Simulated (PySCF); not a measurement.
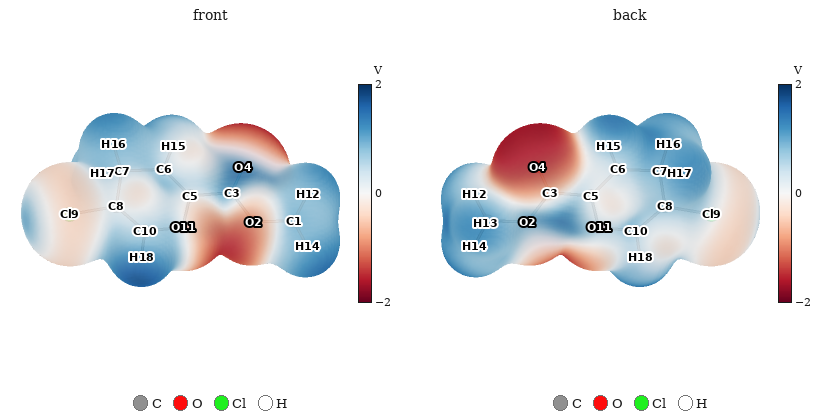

The picture shows: C$_{7}$H$_{7}$ClO$_{3}$. The electrostatic potential painted on the density surface at 0.004 e/bohr³, seen from the front and from behind; red is negative and blue positive.

Geometry: GFN2-xTB.

Computed with PBE0/pcSseg-1, SCF density, gas phase, non-relativistic in PySCF 2.14.0.

```tsv
atom	x (Å)	y (Å)	z (Å)
C	3.4933	-0.5564	0.5542
O	2.0809	-0.4714	0.6775
C	1.4324	0.0156	-0.3775
O	1.9656	0.3759	-1.3977
C	-0.0388	0.0666	-0.1561
C	-0.8572	0.5273	-1.1042
C	-2.3438	0.6010	-0.9350
C	-2.6881	0.0819	0.4322
Cl	-4.3639	0.0742	0.8470
C	-1.7855	-0.3554	1.3020
O	-0.4441	-0.3887	1.0677
H	3.9185	0.4335	0.3763
H	3.7625	-1.2072	-0.2803
H	3.8557	-0.9665	1.4931
H	-0.4268	0.8616	-2.0345
H	-2.6931	1.6343	-1.0522
H	-2.8485	0.0091	-1.7085
H	-2.0279	-0.7289	2.2844
```

Where is the surface potential most negative and most positive?

The most negative region (about −1.7 V) lies over O4, the most positive (about +1.6 V) over H18. Cl9 shows a σ-hole: about +0.9 V at the tip opposite its bond, against about −0.3 V on its flanks. O4 is a likely acceptor of a hydrogen bond.

What dipole moment does the calculation give?

Its dipole moment is 0.93 D.

Timing: the PBE0/pcSseg-1 NMR shielding run behind this (18 atoms in its input) took 2.9 min of wall time on one thread of Intel Xeon at 2.5 GHz, with a peak memory of 1 GiB. The host was shared with other jobs, which can slow a run.
